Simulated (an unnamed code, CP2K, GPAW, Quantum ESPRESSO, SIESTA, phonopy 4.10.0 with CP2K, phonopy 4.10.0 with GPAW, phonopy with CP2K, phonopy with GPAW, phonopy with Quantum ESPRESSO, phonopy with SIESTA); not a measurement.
# HfO2 (P-6m2): frozen phonons in the unit cell, part 2 of 3

Is this structure of HfO2 (P-6m2) stable at the zone centre, and do the programs agree?

Quantum ESPRESSO 7.5; DFT LDA, scalar-relativistic, plane waves, JTH PAW pseudopotentials (first level; the others are named where they enter).

So far, highest optical zone-centre mode (no LO-TO term) (cm⁻¹): step 5 (force constants by phonopy, Quantum ESPRESSO LDA (own cell)) 716.

## Step 8: From forces to phonons, GPAW LDA (own cell)

Level of this step: DFT LDA, scalar-relativistic, plane waves, GPAW PAW setups (phonopy 4.10.0 with GPAW).

File phonons.py:

```python
import numpy as np
import phonopy

ph = phonopy.load('phonopy_disp.yaml', produce_fc=False, is_nac=False)
f = np.load('forces.npy')
ph.forces = f - f.mean(axis=1, keepdims=True)
ph.produce_force_constants()
ph.symmetrize_force_constants()
ph.run_qpoints([[0, 0, 0]])
print('THz', np.round(ph.qpoints.frequencies[0], 3))
ph.set_irreps([0, 0, 0], degeneracy_tolerance=0.05)
ph.show_irreps()
```

The run is started by

```
$ python phonons.py
```

Log:

```text
THz [-4.892 -4.892 -0.     0.     0.    11.942 11.942 16.802 21.501]

-------------------------------
  Irreducible representations
-------------------------------
q-point: [0. 0. 0.]
Point group: -6m2
Point group at q-point: -6m2

Original rotation matrices:

     1         2         3         4         5         6
 --------  --------  --------  --------  --------  --------
  1  0  0  -1  1  0   0 -1  0   1  0  0  -1  1  0   0 -1  0
  0  1  0  -1  0  0   1 -1  0   0  1  0  -1  0  0   1 -1  0
  0  0  1   0  0 -1   0  0  1   0  0 -1   0  0  1   0  0 -1

     7         8         9        10        11        12
 --------  --------  --------  --------  --------  --------
  0 -1  0   1  0  0  -1  1  0   0 -1  0   1  0  0  -1  1  0
 -1  0  0   1 -1  0   0  1  0  -1  0  0   1 -1  0   0  1  0
  0  0 -1   0  0  1   0  0 -1   0  0  1   0  0 -1   0  0  1

Transformation matrix:

 1.000  0.000  0.000
 0.000  1.000  0.000
 0.000  0.000  1.000

Rotation matrices after transformation matrix:

     E        S3        C3        sgh       C3        S3
 --------  --------  --------  --------  --------  --------
  1  0  0  -1  1  0   0 -1  0   1  0  0  -1  1  0   0 -1  0
  0  1  0  -1  0  0   1 -1  0   0  1  0  -1  0  0   1 -1  0
  0  0  1   0  0 -1   0  0  1   0  0 -1   0  0  1   0  0 -1

    C'2       sgv       C'2       sgv       C'2       sgv
 --------  --------  --------  --------  --------  --------
  0 -1  0   1  0  0  -1  1  0   0 -1  0   1  0  0  -1  1  0
 -1  0  0   1 -1  0   0  1  0  -1  0  0   1 -1  0   0  1  0
  0  0 -1   0  0  1   0  0 -1   0  0  1   0  0 -1   0  0  1

Character table:

  1 (  -4.892): E''
    ( 2,   0.0) ( 1,   0.0) ( 1, 180.0) ( 2, 180.0) ( 1, 180.0) ( 1,   0.0)
    ( 0,   0.0) ( 0,   0.0) ( 0,   0.0) ( 0,   0.0) ( 0,   0.0) ( 0,   0.0)

  3 (  -0.000): Not found. Try adjusting tolerance value in IRREPS.
    ( 3,   0.0) ( 2, 180.0) ( 0,   0.0) ( 1,   0.0) ( 0,   0.0) ( 2, 180.0)
    ( 1, 180.0) ( 1,   0.0) ( 1, 180.0) ( 1,   0.0) ( 1, 180.0) ( 1,   0.0)

  6 (  11.942): E'
    ( 2,   0.0) ( 1, 180.0) ( 1, 180.0) ( 2,   0.0) ( 1, 180.0) ( 1, 180.0)
    ( 0,   0.0) ( 0,   0.0) ( 0,   0.0) ( 0,   0.0) ( 0,   0.0) ( 0,   0.0)

  8 (  16.802): A2''
    ( 1,   0.0) ( 1, 180.0) ( 1,   0.0) ( 1, 180.0) ( 1,   0.0) ( 1, 180.0)
    ( 1, 180.0) ( 1,   0.0) ( 1, 180.0) ( 1,   0.0) ( 1, 180.0) ( 1,   0.0)

  9 (  21.501): A1'
    ( 1,   0.0) ( 1,   0.0) ( 1,   0.0) ( 1,   0.0) ( 1,   0.0) ( 1,   0.0)
    ( 1,   0.0) ( 1,   0.0) ( 1,   0.0) ( 1,   0.0) ( 1,   0.0) ( 1,   0.0)
```

Numbers from this step:

* highest optical zone-centre mode (no LO-TO term): 717.2 cm⁻¹
* lowest optical zone-centre mode: -163.2 cm⁻¹

No LO-TO term; unit eigenvectors of the mass-weighted matrix. Modes at Γ, with each element's share of the kinetic energy (negative means imaginary):

| mode | frequency (cm⁻¹) | Hf % | O % |
| --- | --- | --- | --- |
| 1 | -163.2 | 0 | 100 |
| 2 | -163.2 | 0 | 100 |
| 3 | 0.0 | 85 | 15 |
| 4 | 0.0 | 85 | 15 |
| 5 | 0.0 | 85 | 15 |
| 6 | 398.3 | 15 | 85 |
| 7 | 398.3 | 15 | 85 |
| 8 | 560.4 | 15 | 85 |
| 9 | 717.2 | 0 | 100 |

The highest optical mode goes from 715.7 cm⁻¹ in the first level to 717.2 cm⁻¹, in a cell 0.5 % larger.

## Step 9: Side by side: Quantum ESPRESSO LDA JTH PAW 50 (own cell) and GPAW LDA 650 (own cell)

Modes are matched by rank at each shared wavevector, so modes of unlike symmetry can be paired where their order differs.

Worked out from the results:

```
root-mean-square difference : 2.38 cm⁻¹
largest difference          : 2.91 cm⁻¹
```

Mode numbers are those of the first run; the acoustic modes at Γ are left out. Frequencies side by side, by row:

| q (reciprocal lattice) | mode | Quantum ESPRESSO LDA JTH PAW 50 (own cell) (cm⁻¹) | GPAW LDA 650 (own cell) (cm⁻¹) |
| --- | --- | --- | --- |
| 0 0 0 | 1 | -160.3 | -163.2 |
| 0 0 0 | 2 | -160.3 | -163.2 |
| 0 0 0 | 6 | 400.7 | 398.3 |
| 0 0 0 | 7 | 400.7 | 398.3 |
| 0 0 0 | 8 | 562.2 | 560.4 |
| 0 0 0 | 9 | 715.7 | 717.2 |

The largest difference on the solved modes is 2.9 cm⁻¹, 0.41 % of the first level's highest frequency.

## Step 10: Atoms to rest in the given cell, CP2K LDA DZVP-MOLOPT-SR-GTH

The cell is kept, and the atoms are brought to rest at this level, so that the force constants belong to its own geometry. Gaussian orbitals (DZVP-MOLOPT-SR-GTH) carry the states and a plane-wave grid the density; both limit the forces.

This step: DFT LDA, Gaussian and plane waves, DZVP-MOLOPT-SR-GTH basis, GTH pseudopotentials (CP2K 2026.2).

File relax.py:

```python
import os
import numpy as np
from ase.io import read, write
from ase.units import Rydberg
from ase.calculators.cp2k import CP2K
from ase.constraints import FixSymmetry
from ase.optimize import BFGS

INP = '''&FORCE_EVAL
 &DFT
  &XC
   &XC_FUNCTIONAL PADE
   &END
  &END
  &MGRID
   REL_CUTOFF 60
  &END
  &QS
   EPS_DEFAULT 1E-12
  &END
  &KPOINTS
   SCHEME MONKHORST-PACK 9 9 1
   GAMMA_CENTERED T
  &END
  &SCF
   EPS_SCF 2E-8
   SCF_GUESS ATOMIC
   ADDED_MOS 8
   &DIAGONALIZATION
   &END
   &MIXING
    METHOD BROYDEN_MIXING
    ALPHA 0.2
    NBUFFER 10
   &END
   &SMEAR
    METHOD FERMI_DIRAC
    ELECTRONIC_TEMPERATURE 300
   &END
  &END
 &END
&END'''

def calculator(label):
    return CP2K(command='mpirun -n 2 cp2k.psmp -s', label=label, xc=None, basis_set='DZVP-MOLOPT-SR-GTH', basis_set_file='BASIS_MOLOPT',
                potential_file='GTH_POTENTIALS', pseudo_potential='GTH-PADE', cutoff=1200 * Rydberg, max_scf=200,
                stress_tensor=False, print_level='MEDIUM', inp=INP)

atoms = read('POSCAR')
atoms.set_constraint(FixSymmetry(atoms, symprec=1e-3))
atoms.calc = calculator('relax')
opt = BFGS(atoms, trajectory='relax.traj')
if not opt.run(fmax=0.002, steps=80):
    raise RuntimeError('relaxation not converged')
print('cell', atoms.cell.cellpar().round(4), 'volume per atom', round(atoms.get_volume() / len(atoms), 4))
```

File POSCAR:

```
Hf O 
 1.0000000000000000
     3.0509342947592222    0.0000000000000000    0.0000000000000000
    -1.5254671223796110    2.6421866189724037    0.0000000000000000
     0.0000000000000000    0.0000000000000000   20.0000000000000000
 Hf  O  
   1   2
Direct
  0.3333333333333334  0.6666666666666666  0.5000000000000000
  0.6666666666666666  0.3333333333333334  0.5572309000000000
  0.6666666666666666  0.3333333333333334  0.4427691000000000
```

The run is started by

```
$ python relax.py
```

Log:

```text
[clock times left out]
Step          Energy          fmax
BFGS:    0    -2225.055804        0.106160
BFGS:    1    -2225.056056        0.060034
BFGS:    2    -2225.056174        0.000255
cell [  3.0509   3.0509  20.      90.      90.     120.    ] volume per atom 53.7409
```

No atom moved by 0.005 Å in the relaxation.

Worked out from the results:

```
area per atom : 2.687 Å²
```

The free energy falls by 0.1 meV an atom, and the optimiser's largest gradient ends at 2.6e-4 eV/Å.

## Step 11: Forces on displaced atoms, CP2K LDA DZVP-MOLOPT-SR-GTH

In this tall cell the chosen directions point almost along c, so the in-plane shifts are only some thousandths of an Å and the in-plane and shear modes carry more noise.

File forces.py:

```python
import os
import numpy as np
from ase.io import read, write
from ase.units import Rydberg
from ase.calculators.cp2k import CP2K
from glob import glob

INP = '''&FORCE_EVAL
 &DFT
  &XC
   &XC_FUNCTIONAL PADE
   &END
  &END
  &MGRID
   REL_CUTOFF 60
  &END
  &QS
   EPS_DEFAULT 1E-12
  &END
  &KPOINTS
   SCHEME MONKHORST-PACK 9 9 1
   GAMMA_CENTERED T
  &END
  &SCF
   EPS_SCF 2E-8
   SCF_GUESS ATOMIC
   ADDED_MOS 8
   &DIAGONALIZATION
   &END
   &MIXING
    METHOD BROYDEN_MIXING
    ALPHA 0.2
    NBUFFER 10
   &END
   &SMEAR
    METHOD FERMI_DIRAC
    ELECTRONIC_TEMPERATURE 300
   &END
  &END
 &END
&END'''

def calculator(label):
    return CP2K(command='mpirun -n 2 cp2k.psmp -s', label=label, xc=None, basis_set='DZVP-MOLOPT-SR-GTH', basis_set_file='BASIS_MOLOPT',
                potential_file='GTH_POTENTIALS', pseudo_potential='GTH-PADE', cutoff=1200 * Rydberg, max_scf=200,
                stress_tensor=False, print_level='MEDIUM', inp=INP)

forces = []
for name in sorted(glob('POSCAR-*')):
    atoms = read(name, format='vasp')
    atoms.calc = calculator(name.replace('POSCAR', 'disp'))
    forces.append(atoms.get_forces())
    print(name, 'energy', round(atoms.get_potential_energy(), 6), 'eV  largest force', round(float(abs(forces[-1]).max()), 5), 'eV/A', flush=True)
    atoms.calc.close()
np.save('forces.npy', np.array(forces))
```

File POSCAR:

```
Hf O 
 1.0000000000000000
     3.0509342947592222    0.0000000000000000    0.0000000000000000
    -1.5254671223796110    2.6421866189724037    0.0000000000000000
     0.0000000000000000    0.0000000000000000   20.0000000000000000
 Hf  O  
   1   2
Direct
  0.3333333333333333  0.6666666666666666  0.5000000000000000
  0.6666666666666666  0.3333333333333333  0.5574054000000001
  0.6666666666666666  0.3333333333333333  0.4425946000000000
```

File displace.py:

```python
import phonopy
from phonopy.interface.calculator import read_crystal_structure, write_supercells_with_displacements

cell, info = read_crystal_structure('POSCAR', interface_mode='vasp')
ph = phonopy.Phonopy(cell, supercell_matrix=[1, 1, 1], primitive_matrix='P')
ph.generate_displacements(distance=0.02)
write_supercells_with_displacements('vasp', ph.supercell, ph.supercells_with_displacements)
ph.save('phonopy_disp.yaml')
print(len(ph.supercells_with_displacements), 'displaced supercells of', len(ph.supercell), 'atoms')
```

The run is started by

```
$ python displace.py
$ python forces.py
```

Log:

```text
POSCAR-001 energy -2225.050051 eV  largest force 0.61227 eV/A
POSCAR-002 energy -2225.051725 eV  largest force 0.44657 eV/A
POSCAR-003 energy -2225.051667 eV  largest force 0.45601 eV/A
```

Worked out from the results:

* net force left over, by displaced cell: 1.00e-5, 0.0034, 0.00295 eV/Å

The largest force components lie between 0.45 and 0.61 eV/Å.

## Step 12: Force constants by phonopy, CP2K LDA DZVP-MOLOPT-SR-GTH

phonons.py is that of step 8.

The run is started by

```
$ python phonons.py
```

Log:

```text
THz [-6.175 -6.175 -0.     0.     0.    11.663 11.663 16.702 21.462]

-------------------------------
  Irreducible representations
-------------------------------
q-point: [0. 0. 0.]
Point group: -6m2
Point group at q-point: -6m2

Original rotation matrices:

     1         2         3         4         5         6
 --------  --------  --------  --------  --------  --------
  1  0  0  -1  1  0   0 -1  0   1  0  0  -1  1  0   0 -1  0
  0  1  0  -1  0  0   1 -1  0   0  1  0  -1  0  0   1 -1  0
  0  0  1   0  0 -1   0  0  1   0  0 -1   0  0  1   0  0 -1

     7         8         9        10        11        12
 --------  --------  --------  --------  --------  --------
[...]
Transformation matrix:

 1.000  0.000  0.000
 0.000  1.000  0.000
 0.000  0.000  1.000

Rotation matrices after transformation matrix:

     E        S3        C3        sgh       C3        S3
 --------  --------  --------  --------  --------  --------
[...]
C'2       sgv       C'2       sgv       C'2       sgv
 --------  --------  --------  --------  --------  --------
[...]
-1  0  0   1 -1  0   0  1  0  -1  0  0   1 -1  0   0  1  0
  0  0 -1   0  0  1   0  0 -1   0  0  1   0  0 -1   0  0  1

Character table:

  1 (  -6.175): E''
    ( 2,   0.0) ( 1,   0.0) ( 1, 180.0) ( 2, 180.0) ( 1, 180.0) ( 1,   0.0)
    ( 0,   0.0) ( 0,   0.0) ( 0,   0.0) ( 0,   0.0) ( 0,   0.0) ( 0,   0.0)

  3 (  -0.000): Not found. Try adjusting tolerance value in IRREPS.
    ( 3,   0.0) ( 2, 180.0) ( 0,   0.0) ( 1,   0.0) ( 0,   0.0) ( 2, 180.0)
[...]
6 (  11.663): E'
[...]
8 (  16.702): A2''
[...]
9 (  21.462): A1'
    ( 1,   0.0) ( 1,   0.0) ( 1,   0.0) ( 1,   0.0) ( 1,   0.0) ( 1,   0.0)
    ( 1,   0.0) ( 1,   0.0) ( 1,   0.0) ( 1,   0.0) ( 1,   0.0) ( 1,   0.0)
```

Worked out from the results:

| Item | Value |
| --- | --- |
| highest optical zone-centre mode (no LO-TO term) | 715.9 cm⁻¹ |
| lowest optical zone-centre mode | -206.0 cm⁻¹ |

No LO-TO term; unit eigenvectors of the mass-weighted matrix. The modes at Γ (shares of kinetic energy by element, %) (negative means imaginary):

| mode | frequency (cm⁻¹) | Hf % | O % |
| --- | --- | --- | --- |
| 1 | -206.0 | 0 | 100 |
| 2 | -206.0 | 0 | 100 |
| 3 | 0.0 | 85 | 15 |
| 4 | 0.0 | 85 | 15 |
| 5 | 0.0 | 85 | 15 |
| 6 | 389.0 | 15 | 85 |
| 7 | 389.0 | 15 | 85 |
| 8 | 557.1 | 15 | 85 |
| 9 | 715.9 | 0 | 100 |

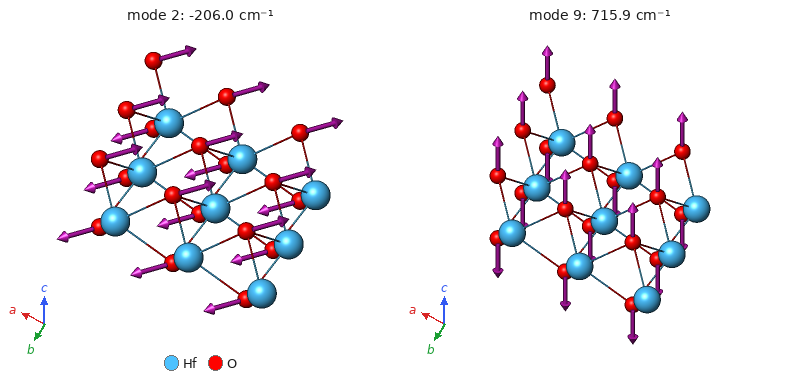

Displacement patterns of modes 2 and 9 at Γ; arrows are exaggerated. 3×3×1 cells are drawn.

The highest optical mode goes from 715.7 cm⁻¹ in the first level to 715.9 cm⁻¹ in the same cell.

## Step 13: The two compared: Quantum ESPRESSO LDA JTH PAW 50 (own cell) and CP2K LDA DZVP-MOLOPT-SR-GTH 1200

Modes are paired by rank here, not by symmetry.

Worked out from the results:

- root-mean-square difference: 27.33 cm⁻¹
- largest difference: 45.72 cm⁻¹

Mode numbers are those of the first run; the acoustic modes at Γ are left out. Frequencies side by side, by row:

| q (reciprocal lattice) | mode | Quantum ESPRESSO LDA JTH PAW 50 (own cell) (cm⁻¹) | CP2K LDA DZVP-MOLOPT-SR-GTH 1200 (cm⁻¹) |
| --- | --- | --- | --- |
| 0 0 0 | 1 | -160.3 | -206 |
| 0 0 0 | 2 | -160.3 | -206 |
| 0 0 0 | 6 | 400.7 | 389 |
| 0 0 0 | 7 | 400.7 | 389 |
| 0 0 0 | 8 | 562.2 | 557.1 |
| 0 0 0 | 9 | 715.7 | 715.9 |

The largest difference on the solved modes is 45.7 cm⁻¹, 6.4 % of the first level's highest frequency, between 160i and 206i cm⁻¹ as paired by rank.

## Step 14: Atoms to rest in the given cell, SIESTA LDA DZP

The cell is kept, and the atoms are brought to rest at this level, so that the force constants belong to its own geometry. Strictly confined atomic orbitals (DZP) keep the basis small; forces then carry an error of the basis and a ripple from the real-space grid.

This step: DFT LDA, numerical atomic orbitals (DZP), PseudoDojo norm-conserving pseudopotentials converted to PSML (SIESTA 5.4.2).

File relax.py:

```python
import os
import numpy as np
from ase.io import read, write
from ase.units import Rydberg
from ase.calculators.siesta import Siesta
from ase.calculators.siesta.parameters import Species
from ase.constraints import FixSymmetry
from ase.optimize import BFGS

def calculator(label):
    return Siesta(label='siesta', directory=label, command='mpirun -n 2 siesta < PREFIX.fdf > PREFIX.out', xc='PW92', basis_set='DZP',
                  energy_shift=0.002 * Rydberg, mesh_cutoff=800 * Rydberg, spin='non-polarized', pseudo_path=os.path.abspath('pseudo'), symlink_pseudos=True,
                  species=[Species(symbol=e, basis_set='DZP', pseudopotential=e + '.psml') for e in ['Hf', 'O']],
                  fdf_arguments={'kgrid.MonkhorstPack': ['9 0 0 0.0', '0 9 0 0.0', '0 0 1 0.0'], 'SCF.DM.Tolerance': 1e-6, 'MaxSCFIterations': 200, 'SCF.MustConverge': True,
                                 'ElectronicTemperature': '0.01 eV', 'SCF.Mixer.Weight': 0.2, 'SCF.Mixer.History': 8, 'Diag.ParallelOverK': True,
                                 'Grid.CellSampling': ['0.5 0.5 0.0', '0.5 0.0 0.5', '0.0 0.5 0.5']})

atoms = read('POSCAR')
atoms.set_constraint(FixSymmetry(atoms, symprec=1e-3))
atoms.calc = calculator('relax')
opt = BFGS(atoms, trajectory='relax.traj')
if not opt.run(fmax=0.002, steps=80):
    raise RuntimeError('relaxation not converged')
print('cell', atoms.cell.cellpar().round(4), 'volume per atom', round(atoms.get_volume() / len(atoms), 4))
```

File POSCAR:

```
Hf O 
 1.0000000000000000
     3.0509342947592222    0.0000000000000000    0.0000000000000000
    -1.5254671223796110    2.6421866189724037    0.0000000000000000
     0.0000000000000000    0.0000000000000000   20.0000000000000000
 Hf  O  
   1   2
Direct
  0.3333333333333334  0.6666666666666666  0.5000000000000000
  0.6666666666666666  0.3333333333333334  0.5572309000000000
  0.6666666666666666  0.3333333333333334  0.4427691000000000
```

The run is started by

```
$ python relax.py
```

Log:

```text
[clock times left out]
Step          Energy          fmax
BFGS:    0    -2437.280328        0.395501
BFGS:    1    -2437.283799        0.219189
BFGS:    2    -2437.285363        0.004057
BFGS:    3    -2437.285364        0.000040
cell [  3.0509   3.0509  20.      90.      90.     120.    ] volume per atom 53.7409
```

Step by step:

| step | energy less that of the first step (eV) | largest force (eV/Å) |
| --- | --- | --- |
| 1 | 0.0000 | 0.3955 |
| 2 | -0.0035 | 0.2192 |
| 3 | -0.0050 | 0.0041 |
| 4 | -0.0050 | 0.0000 |

The atoms that moved most (Å):

| atom | dx | dy | dz | length |
| --- | --- | --- | --- | --- |
| O2 | 0.000 | 0.000 | 0.013 | 0.013 |
| O3 | 0.000 | 0.000 | -0.013 | 0.013 |

Final coordinates:

```cif
data_structure
_symmetry_space_group_name_H-M 'P 1'
_symmetry_Int_Tables_number 1
_cell_length_a 3.0509
_cell_length_b 3.0509
_cell_length_c 20.0000
_cell_angle_alpha 90.000
_cell_angle_beta 90.000
_cell_angle_gamma 120.000
_cell_volume 161.22
loop_
_atom_site_label
_atom_site_type_symbol
_atom_site_fract_x
_atom_site_fract_y
_atom_site_fract_z
_atom_site_occupancy
Hf1 Hf 0.33333 0.66667 0.50000 1
O2 O 0.66667 0.33333 0.55787 1
O3 O 0.66667 0.33333 0.44213 1
```

The free energy falls by 1.7 meV an atom, and the optimiser's largest gradient ends at 4.0e-5 eV/Å.

[end of part 2 of 3]

[Host names and launcher messages were left out of these logs when they were recorded.]

[Logs are printed without paths, hosts, clocks, repeated set-up lines and the standing remarks that a program may print on its own settings, such as how far it seeks lower states.]

[Hosts, paths, dates, database ids (printed as entryN), source tags and the programs' standing remarks are cut or masked in the printed files.]
